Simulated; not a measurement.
# Ti2CF2 MXene bilayer (AA) in a perpendicular field

What dipole does a perpendicular field induce in the Ti2CF2 MXene bilayer (AA)? A positive field points along +c.

Program: an electronic-structure code. Level of theory: plane-wave DFT, PBE-D3(BJ), built-in PAW. Results are calculated unless marked as measured.

**1. Starting point**

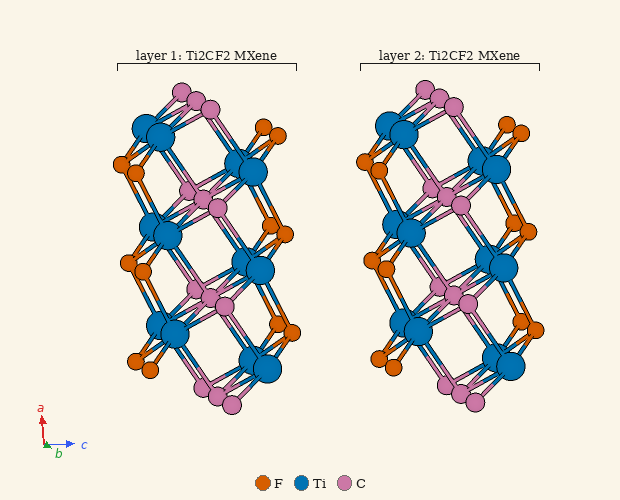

The starting structure, seen from the side, with the c axis across the page (fluorine orange, titanium blue, carbon pink). 3×2×1 cells are drawn. Some periodic images of atoms are drawn too.

The cell holds 10 atoms: 4 F, 4 Ti and 2 C. Its edges and angles: a = 3.100 Å, b = 3.100 Å, c = 53.551 Å, α = 90.0°, β = 90.0°, γ = 120.0°. Regions: layer 1: Ti2CF2 MXene, 5 atoms (2 F, 2 Ti and 1 C); layer 2: Ti2CF2 MXene, 5 atoms (2 F, 2 Ti and 1 C). Vacuum lies along c.

**2. Relaxation**

The starting cell is a guess, so the in-plane lattice and the atoms are relaxed first, with the slab cut off from its images along the normal.

input.yaml

```yaml
crystal:
  lattice:
    - [3.10024, 0.0, 0.0]
    - [-1.55012, 2.6848865978, 0.0]
    - [0.0, 0.0, 53.5510018135]
  atoms:
    - { symbol: F, position: [0.3333333333, 0.6666666667, 0.3949505945] }
    - { symbol: Ti, position: [0.6666666667, 0.3333333333, 0.4120273683], spin: 1.0 }
    - { symbol: C, position: [0.0, 0.0, 0.434870491] }
    - { symbol: Ti, position: [0.3333333333, 0.6666666667, 0.4577136137], spin: 1.0 }
    - { symbol: F, position: [0.6666666667, 0.3333333333, 0.4747903876] }
    - { symbol: F, position: [0.3333333333, 0.6666666667, 0.5252096124] }
    - { symbol: Ti, position: [0.6666666667, 0.3333333333, 0.5422863863], spin: 1.0 }
    - { symbol: C, position: [0.0, 0.0, 0.565129509] }
    - { symbol: Ti, position: [0.3333333333, 0.6666666667, 0.5879726317], spin: 1.0 }
    - { symbol: F, position: [0.6666666667, 0.3333333333, 0.6050494055] }
  periodic: [true, true, false]
magnetization:
  spin_polarized: true
kpoints:
  mp_grid: { grid: [12, 12, 1] }
hamiltonian:
  xc: pbe
  dispersion: d3bj
scf:
  occupations: { method: fermi_dirac, width: 0.05 }
  convergence: { dr2_threshold: 1.0e-09 }
relax:
  f_tol: 0.004
  max_steps: 90
  cell: {}
output:
  write_potential: true
  write_density: true
  volumetric_format: npy
```

Started as:

```sh
$ dft run input.yaml --threads 4 --pin off --max-ram 12288MiB --backend cpu --events-out ev --progress --plain --runs-dir out
```

Numbers of over 12 decimals in the logs are rounded to 6 here.

Output:

```text
Warning: relax.cell: scf.convergence.dr2_threshold = 1e-9 eV is looser than the 2.21432408309e-10 eV advised for a relaxation that steers and ends on the stress (1e-10 eV for each atom of the cell: 10, times the square of relax.cell.stress_2d_tol = 0.05 N/m over 21.3 Å (the atoms' height at the walk's start and 5 Å past either face), 2.353e-2 GPa, over a crystal's default 0.05). What an SCF threshold leaves in a stress goes as its square root, and in the free energy as the threshold itself, and one threshold admits the most on a small cell: [figures from the program's tests cut] Set scf.convergence.dr2_threshold to 2.21432408309e-10 eV or tighter. [rest of the remark cut]
Engine: dft, x86_64-unknown-linux-gnu
Pseudopotentials: kind: paw
Pseudopotential: F, paw, valence charge 7, recommended cutoff 420 eV (normal), F.paw
Pseudopotential: Ti, paw, valence charge 12, recommended cutoff 420 eV (normal), Ti.paw
Pseudopotential: C, paw, valence charge 4, recommended cutoff 420 eV (normal), C.paw
Functional definition: PBE
  parameter kappa = 0.804
  parameter beta = 0.066725
  exchange = pbe_x(kappa = kappa, mu = beta*pi^2/3)
  correlation = pbe_c(beta = beta)
Crystal: 10 atoms, lattice volume = 445.747 Å³
Basis set: ecut = 420 eV, 8687 PW (Γ), exchange–correlation on 48×48×720 points (8 copies of the dense FFT grid, shifted against one another)
Bands: 54, of which v1, the nominal top of the filled ones, is band 42 counted from 1 (41 counted from 0)
Symmetry: 12 space group operations
Space group: P-3m1 (ITA 164), of the structure as read, at distance tolerance 7.6e-5 Å
Magnetic group: BNS 164.85 (UNI 1315), of the structure as read, at distance tolerance 7.6e-5 Å
k-points: 19 of 144
Non-local potential: F, projectors of the file, l = 0: 2, l = 1: 2, l = 2: 1
Non-local potential: Ti, projectors of the file, l = 0: 3, l = 1: 2, l = 2: 3, l = 3: 1
Non-local potential: C, projectors of the file, l = 0: 2, l = 1: 2, l = 2: 1
PAW form: soft (Blöchl's): semilocal exchange-correlation on the pseudo side does not see the compensation charge
PAW one-centre angular grid: F, 110 points (default); XC on 64 Gauss nodes
PAW one-centre angular grid: Ti, 590 points (default); XC on 64 Gauss nodes
PAW one-centre angular grid: C, 110 points (default); XC on 64 Gauss nodes
Initial density: superposition of atomic densities (neutral atoms: chi_scale 0, normalization atom)
Starting moments: Σ|m| = 4 μB on 4 of 10 sites
Initial wavefunctions: pseudopotential atomic-orbital guess
Functional: x = pbe(κ = 0.804, μ = 0.219515), c = pbe(β = 0.066725)
SCF iter   1: F=—  HF=-13757.096285 eV  |F-HF|=—  |Δ(HF+E_count)|=         —  Δρ=4.52e-2 (↑4.52e-2 ↓3.58e-2)  dr2=4.83e1  dr2_m=6.67e-1  M=1.802 μB ∫|m|=1.958 μB  β_m=0.30  ethr=3.10e-3  ⟨swp⟩=11.3  Hψ=11871  notcnv=0
Mixer restart at iter 1: flushing history
preconditioner: auto → Resta (q_TF=auto, 2.066 Å⁻¹)  ε∞=2.5  [insulator: Δε(μ)=0.163 eV  Ē_g=9.630 eV  σ=0.050 eV  W_gap=0.61  n_scr=34 (ndim 8)  ℏωp=11.7 eV  f_vac=0.730  D(μ)=2.60/eV (n_scr^D=16)  ε∞_Penn≈2.5  vacuum switching on, ρ_ref=6.7e-3 e/Å³]
spin=Collinear: Resta preconditioning applied to the charge; magnetization (m = ρ↑ − ρ↓) channel mixes plain (no charge-response kernel on spin).
SCF iter   2: F=—  HF=-13741.598725 eV  |F-HF|=—  |Δ(HF+E_count)|=    1.55e1  Δρ=1.68e-2 (↑1.68e-2 ↓1.49e-2)  dr2=5.42e0  dr2_m=3.63e-1  M=1.496 μB ∫|m|=1.741 μB  β_m=0.36  ethr=3.10e-3  ⟨swp⟩=5.6  Hψ=6509  notcnv=0  defer=121
preconditioner: auto → LDOS  [metal: Δε(μ)=0.005 eV  Ē_g=10.165 eV  σ=0.050 eV  W_gap=0.03  n_scr=34 (ndim 8)  ℏωp=11.7 eV  f_vac=0.732  D(μ)=3.98/eV (n_scr^D=20)]
spin=Collinear: LDOS preconditioning applied to the charge; magnetization (m = ρ↑ − ρ↓) channel mixes plain (no charge-response kernel on spin).
SCF iter   3: F=—  HF=-13743.320963 eV  |F-HF|=—  |Δ(HF+E_count)|=    1.72e0  Δρ=1.12e-2 (↑1.12e-2 ↓7.35e-3)  dr2=8.83e-1  dr2_m=2.03e-1  M=1.126 μB ∫|m|=1.370 μB  β_m=0.40  ethr=3.10e-3  ⟨swp⟩=4.2  Hψ=4377  notcnv=0  defer=108
SCF iter   4: F=—  HF=-13744.497836 eV  |F-HF|=—  |Δ(HF+E_count)|=    1.18e0  Δρ=6.99e-3 (↑6.99e-3 ↓3.71e-3)  dr2=1.74e-1  dr2_m=7.74e-2  M=0.793 μB ∫|m|=1.005 μB  β_m=0.66  ethr=1.05e-3  ⟨swp⟩=5.4  Hψ=4882  notcnv=0  defer=111
SCF iter   5: F=—  HF=-13744.750168 eV  |F-HF|=—  |Δ(HF+E_count)|=         —  Δρ=3.19e-3 (↑2.91e-3 ↓3.19e-3)  dr2=1.00e-2  dr2_m=3.46e-2  M=0.199 μB ∫|m|=0.324 μB  β_m=0.66  ethr=2.07e-4  ⟨swp⟩=5.9  Hψ=5739  notcnv=0  defer=68
SCF iter   6: F=—  HF=-13744.763847 eV  |F-HF|=—  |Δ(HF+E_count)|=   1.37e-2  Δρ=1.83e-3 (↑7.88e-4 ↓1.83e-3)  dr2=1.59e-2  dr2_m=4.13e-3  M=0.108 μB ∫|m|=0.180 μB  β_m=0.75  ethr=1.19e-5  ⟨swp⟩=3.8  Hψ=4894  notcnv=0  defer=60
SCF iter   7: F=—  HF=-13744.760326 eV  |F-HF|=—  |Δ(HF+E_count)|=   3.52e-3  Δρ=5.98e-4 (↑3.67e-4 ↓5.98e-4)  dr2=1.55e-3  dr2_m=6.42e-4  M=0.044 μB ∫|m|=0.074 μB  β_m=0.70  ethr=1.19e-5  ⟨swp⟩=3.6  Hψ=5044  notcnv=0  defer=58
SCF iter   8: F=—  HF=-13744.760976 eV  |F-HF|=—  |Δ(HF+E_count)|=   6.50e-4  Δρ=1.99e-4 (↑1.99e-4 ↓1.95e-4)  dr2=7.30e-5  dr2_m=1.21e-4  M=0.022 μB ∫|m|=0.038 μB  β_m=0.85  ethr=1.85e-6  ⟨swp⟩=3.2  Hψ=3990  notcnv=0  defer=55
SCF iter   9: F=—  HF=-13744.761247 eV  |F-HF|=—  |Δ(HF+E_count)|=   2.71e-4  Δρ=7.65e-5 (↑7.04e-5 ↓7.65e-5)  dr2=4.90e-5  dr2_m=5.09e-6  M=0.005 μB ∫|m|=0.008 μB  β_m=0.77  ethr=8.69e-8  ⟨swp⟩=3.4  Hψ=4666  notcnv=0  defer=56
SCF iter  10: F=—  HF=-13744.761277 eV  |F-HF|=—  |Δ(HF+E_count)|=   2.94e-5  Δρ=1.84e-5 (↑1.82e-5 ↓1.84e-5)  dr2=5.90e-7  dr2_m=1.14e-6  M=0.002 μB ∫|m|=0.004 μB  β_m=0.89  ethr=5.83e-8  ⟨swp⟩=2.7  Hψ=3597  notcnv=0  defer=54
SCF iter  11: F=—  HF=-13744.761279 eV  |F-HF|=—  |Δ(HF+E_count)|=   2.67e-6  Δρ=9.96e-6 (↑9.96e-6 ↓8.81e-6)  dr2=1.26e-6  dr2_m=4.83e-8  M=0.000 μB ∫|m|=0.001 μB  β_m=0.71  ethr=7.02e-10  ⟨swp⟩=3.8  Hψ=5037  notcnv=0  defer=54
SCF iter  12: F=—  HF=-13744.761280 eV  |F-HF|=—  |Δ(HF+E_count)|=   8.26e-7  Δρ=2.32e-6 (↑2.32e-6 ↓1.78e-6)  dr2=3.11e-8  dr2_m=9.40e-9  M=0.000 μB ∫|m|=0.000 μB  β_m=0.71  ethr=7.02e-10  ⟨swp⟩=2.3  Hψ=3730  notcnv=0  defer=54
SCF iter  13: F=—  HF=-13744.761280 eV  |F-HF|=—  |Δ(HF+E_count)|=   2.56e-7  Δρ=9.22e-7 (↑9.22e-7 ↓7.79e-7)  dr2=8.98e-9  dr2_m=9.52e-10  M=0.000 μB ∫|m|=0.000 μB  β_m=0.65  ethr=3.70e-11  ⟨swp⟩=3.9  Hψ=4921  notcnv=0  defer=55
SCF iter  14: F=—  HF=-13744.761280 eV  |F-HF|=—  |Δ(HF+E_count)|=   8.50e-9  Δρ=3.67e-7 (↑3.67e-7 ↓2.73e-7)  dr2=3.96e-10  dr2_m=3.27e-10  M=0.000 μB ∫|m|=0.000 μB  β_m=0.82  ethr=1.07e-11  ⟨swp⟩=3.6  Hψ=4264  notcnv=0  defer=54
[...]
relax step   7: F+E_penalty+E_count = -13747.35317118 eV  Δ(F+E_penalty+E_count) = +1.226e-2 eV  max|allowed force component| = 8.877e-4 eV/Å  Δτ_max = 0.0000 Å  P = -0.316 N/m  Ω = 426.669 Å³  fix = [c, alpha, beta]  reactions: c -0.000 N/m  stress off target by 3.16e-1 N/m on what of the cell is left free  SCF on the basis re-selected at this cell (its energy is not comparable with the rows above)  (6 SCF iters)
[...]
relax step   8: F+E_penalty+E_count = -13747.35371727 eV  Δ(F+E_penalty+E_count) = -5.461e-4 eV  max|allowed force component| = 1.944e-3 eV/Å  Δτ_max = 0.0017 Å  P = -0.009 N/m  Ω = 426.154 Å³  energy of the carried Pulay correction = +4.514e-4 eV  fix = [c, alpha, beta]  reactions: c -0.000 N/m  (8 SCF iters, accepted)
iter 1 solved again at ethr=6.41e-8 eV; its pass at ethr=3.10e-3 eV (dr2=5.38e-5 eV) is discarded
SCF iter   1: F=—  HF=-13747.353259 eV  |F-HF|=—  |Δ(HF+E_count)|=         —  Δρ=2.66e-6 (↑2.66e-6 ↓2.66e-6)  dr2=1.78e-8  dr2_m=1.97e-11  M=0.000 μB ∫|m|=0.000 μB  β_m=0.65  ethr=6.41e-8  ⟨swp⟩=7.5  Hψ=22350  notcnv=0
preconditioner: auto → LDOS  [metal: Δε(μ)=0.048 eV  Ē_g=7.623 eV  σ=0.050 eV  W_gap=0.22  n_scr=30 (ndim 8)  ℏωp=11.9 eV  f_vac=0.735  D(μ)=4.45/eV (n_scr^D=22)]
spin=Collinear: LDOS preconditioning applied to the charge; magnetization (m = ρ↑ − ρ↓) channel mixes plain (no charge-response kernel on spin).
SCF iter   2: F=—  HF=-13747.353329 eV  |F-HF|=—  |Δ(HF+E_count)|=   7.00e-5  Δρ=9.85e-7 (↑9.85e-7 ↓9.83e-7)  dr2=7.41e-9  dr2_m=6.94e-12  M=0.000 μB ∫|m|=0.000 μB  β_m=0.47  ethr=2.12e-11  ⟨swp⟩=5.7  Hψ=7286  notcnv=0
SCF iter   3: F=—  HF=-13747.353329 eV  |F-HF|=—  |Δ(HF+E_count)|=   1.16e-9  Δρ=4.95e-7 (↑4.95e-7 ↓4.93e-7)  dr2=8.42e-10  dr2_m=4.74e-12  M=0.000 μB ∫|m|=0.000 μB  β_m=0.63  ethr=8.82e-12  ⟨swp⟩=2.6  Hψ=3197  notcnv=0
SCF iter   4: F=-13747.353329 eV  HF=-13747.353329 eV  |F-HF|=1.78e-10  |Δ(HF+E_count)|=   1.55e-9  Δρ=8.88e-8 (↑8.88e-8 ↓7.46e-8)  dr2=8.08e-11  dr2_m=8.22e-13  M=0.000 μB ∫|m|=0.000 μB  ethr=1.00e-12  ⟨swp⟩=12.2  Hψ=16202  notcnv=0
the starting moments were not kept: the SCF closed with an absolute magnetisation of 4.5e-6 μB, where they sum to 4 μB in size (4 sites). That is at most 0.1 of that sum. Measured as dr2_m measures the in/out step, that magnetisation stands 2.0e-12 eV from none, at or under the dr2_threshold of 1.0e-9 eV: it is no larger than a step whose dr2_m would equal this threshold.
SCF 9 converged in 4 iterations: F = -13747.353329 eV  dr2 = 8.08e-11
relax step   9: F+E_penalty+E_count = -13747.35332891 eV  Δ(F+E_penalty+E_count) = +3.884e-4 eV  max|allowed force component| = 1.964e-3 eV/Å  Δτ_max = 0.0000 Å  P = -0.017 N/m  Ω = 426.154 Å³  fix = [c, alpha, beta]  reactions: c -0.000 N/m  stress off target by 1.73e-2 N/m on what of the cell is left free  SCF on the basis re-selected at this cell (its energy is not comparable with the rows above)  (4 SCF iters)
basis re-selected at this cell: Δ(F+E_penalty+E_count) = +3.884e-4 eV, ΔP = -0.008 N/m vs the last step (what re-selecting the basis moved, of the pressure what is left beyond the Pulay correction that the steps carried, after the strain that the cell walked since its last selection, with what the two solves' SCF thresholds leave and, on support functions, any second-order correction that the steps lacked; it is no m [...]
WARN: The output density's exchange-correlation potential varies sharply where the density is thin. Do not read a vacuum level from v_tot or v_xc, or from such a field of the output density. On a cell that repeats whose density bears no net charge and no dipole along the vacuum's axis use v_es (v_loc + v_h of the components); under efield.dipole_correction with no amplitude use v_es + v_field, which holds any externa [...]
SCF converged after 4 iterations
Magnetization: 0.0000 μB (42.0000 up, 42.0000 down)
Absolute magnetization: 0.0000 μB (∫|ρ↑−ρ↓|, with the PAW one-centre terms)
Spin contamination: 0.0000 ħ² per cell (⟨S²⟩ above its minimum at these occupations)
Per-site moments (μB) at R_I (Å): [(2.0284596394135445e-8, 0.888420), (6.320513325922949e-7, 0.861126), (-2.4813697601306113e-7, 0.861126), (6.50871306582538e-7, 0.861174), (1.9242042390404104e-8, 0.885588), (1.9242042340849864e-8, 0.885588), (6.508713066205945e-7, 0.861174), (-2.4813697599454705e-7, 0.861126), (6.320513325939035e-7, 0.861126), (2.0284596422533852e-8, 0.888420)]
Free energy (F): -13747.353329 eV
Harris-Foulkes:  -13747.353329 eV  (|F-HF|=1.78e-10)
Internal energy: -13747.318328 eV  (E = F + TS)
E sigma→0 (E₀):  -13747.335829 eV
Entropy (-TS):   -0.035001 eV (-3.500 meV/atom)
Fermi energy:    -4.774295 eV
--- Per-component energies (eV) ---
  E_band       = -2133.676316
  E_kinetic    = 2104.969631
  E_local      = -718950.866034  (includes V_loc(G=0)·N_el)
  E_nonlocal   = 374.384395
  E_hartree    = 358160.105979
  E_xc         = -812.044759
  E_vxc        = -1025.341181  (∫ρ·V_xc dr)
  E_paw        = -5188.363563  (= ΣΔE_a)
  E_vpaw       = -957.044104  (= ΣTr[D̂ρ^β])
  E_aug_tail   = 0.008690  (compensation charges beyond the density's cutoff)
  E_ewald      = 350566.941593
  E_disp       = -2.454261  (pairwise vdW)
  E_smearing   = -0.035001  (= −TS)
  E_closure    = 0.000000  (closes the sum)
  Σ components = -13747.353329   (vs F -13747.353329, Δ=0.00e0)
--- Forces (eV/Å), atoms counted from 1 ---
  atom   1  F     -0.00000000    -0.00000000     0.00138820
  atom   2  Ti     0.00000000     0.00000000    -0.00186613
  atom   3  C      0.00000000    -0.00000000     0.00021439
  atom   4  Ti     0.00000000    -0.00000000     0.00159629
  atom   5  F      0.00000000     0.00000000    -0.00196422
  atom   6  F      0.00000000    -0.00000000     0.00196422
  atom   7  Ti     0.00000000     0.00000000    -0.00159629
  atom   8  C      0.00000000     0.00000000    -0.00021439
  atom   9  Ti     0.00000000    -0.00000000     0.00186613
  atom  10  F     -0.00000000     0.00000000    -0.00138820
  max |Σ_I F_I| component: 3.67e-17 eV/Å
--- 2D stress c σ (N/m, compression-positive) ---
       -0.017270       0.000000      -0.000000
        0.000000      -0.017270      -0.000000
       -0.000000      -0.000000      -0.000000
  P = ½ c Tr σ = -0.0173 N/m
--- Band table (eV; the first three rows and the last of 38) ---
  k-point 0 ↑: bands = [... 38 lower, -7.4466, -7.4466, -4.8297, -4.8297, -4.8253, -4.8253, -4.5982, -4.5719, ... 8 higher]
  k-point 1 ↑: bands = [... 38 lower, -7.5099, -7.5001, -4.9614, -4.9602, -4.7057, -4.7002, -4.5097, -4.4934, ... 8 higher]
  k-point 2 ↑: bands = [... 38 lower, -7.6216, -7.6130, -5.3470, -5.3383, -4.3731, -4.3669, -4.2414, -4.2298, ... 8 higher]
  k-point 18 ↓: bands = [... 38 lower, -8.2870, -8.2853, -4.3737, -4.3659, -3.7897, -3.7897, -3.7417, -3.7417, ... 8 higher]
  the weakly bound empty levels are not read free of the cell's end (no_gap_told)
--- Relaxed structure (7 steps of the walk, 7 accepted, 2 SCFs on fresh bases) ---
  F+E_penalty+E_count = -13747.35332891 eV   max|allowed force component| = 1.964e-3 eV/Å   (the final SCF, on the basis selected at the relaxed cell)
  cell:  # Å, volume = 426.1536 Å³
    - [3.031335, 0, 0]
    - [-1.515668, 2.625213, 0]
    - [0, 0, 53.5510018135]
  atoms:
    - { symbol: F, position: [0.333333, 0.666667, 0.389494] }
    - { symbol: Ti, position: [0.666667, 0.333333, 0.412934] }
    - { symbol: C, position: [-8.776407109232566e-19, 0, 0.434184] }
    - { symbol: Ti, position: [0.333333, 0.666667, 0.455438] }
    - { symbol: F, position: [0.666667, 0.333333, 0.478658] }
    - { symbol: F, position: [0.333333, 0.666667, 0.521342] }
    - { symbol: Ti, position: [0.666667, 0.333333, 0.544562] }
    - { symbol: C, position: [8.776407109232574e-19, 0, 0.565816] }
    - { symbol: Ti, position: [0.333333, 0.666667, 0.587066] }
    - { symbol: F, position: [0.666667, 0.333333, 0.610506] }
```

Elapsed: 95 s, on 4 threads of AMD EPYC 9R14 (Zen 4), shared host; peak memory 1.5 GiB; 6.1 min of CPU time.

Relaxation path:

```tsv
step	energy less that of the first step (eV)	largest force component (eV/Å)	volume (Å³)
1	0.0000	4.8516	445.75
2	-2.3970	1.3068	428.33
3	-2.5829	0.2034	419.23
4	-2.6031	0.0689	427.21
5	-2.6040	0.0275	426.75
6	-2.6042	0.0005	426.67
7*	-2.5919	0.0009	426.67
8	-2.5924	0.0019	426.15
9*	-2.5920	0.0020	426.15
```

Relaxation steps marked * repeat the geometry before them on a plane-wave basis chosen anew for their cell, so energy and pressure can jump there.

The run keeps the 12 symmetry operations that it works with, so distortions that break them were not tested.

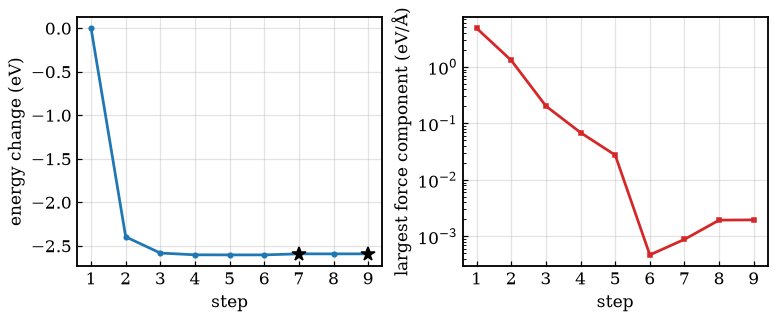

Energy and largest force along the relaxation. Stars mark steps on a basis chosen anew.

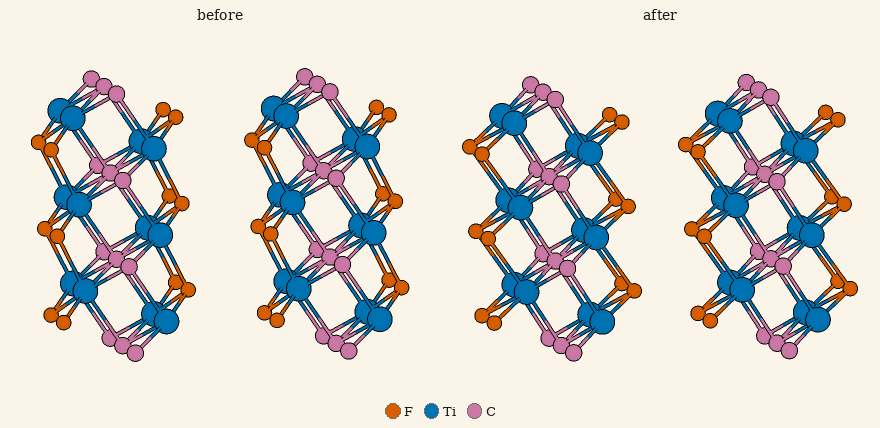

The structure before and after the relaxation, drawn at the same scale.

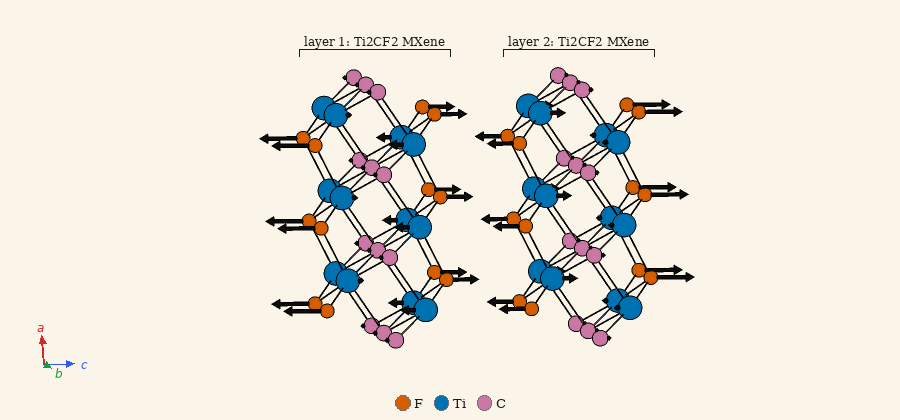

Displacements in the relaxation, exaggerated, measured against the changing cell; the longest in the cell stands for 0.29 Å. 3×2×1 cells are drawn. Some periodic images of atoms are drawn too.

```tsv
cell as run	before	after	change
a (Å)	3.100	3.031	-2.2 %
b (Å)	3.100	3.031	-2.2 %
```

The atoms that moved most (Å, along periodic axes as changes of fractional coordinates times the final cell, across vacuum about the mean position):

```tsv
atom	dx	dy	dz	length
F10	0.000	0.000	0.292	0.292
F1	0.000	0.000	-0.292	0.292
F6	0.000	0.000	-0.207	0.207
F5	0.000	0.000	0.207	0.207
Ti7	0.000	0.000	0.122	0.122
Ti4	0.000	0.000	-0.122	0.122
Ti9	0.000	0.000	-0.049	0.049
Ti2	0.000	0.000	0.049	0.049
```

This step gave:

```
energy at zero smearing : -13747.3358 eV
```

The lattice constant a goes from 3.100 to 3.031 Å.

(Part 1 of 3 ends here.)

[Logs are printed without paths, hosts, clocks, repeated set-up lines and the standing remarks that a program may print on its own settings, such as how far it seeks lower states.]

[Hosts, paths, dates, database ids (printed as entryN), source tags and the programs' standing remarks are cut or masked in the printed files.]

[Maps of the electrostatic potential energy from the program leave out the sawtooth potential of an applied field or a dipole correction, so their vacuum need not be flat; planar profiles and work functions include it.]
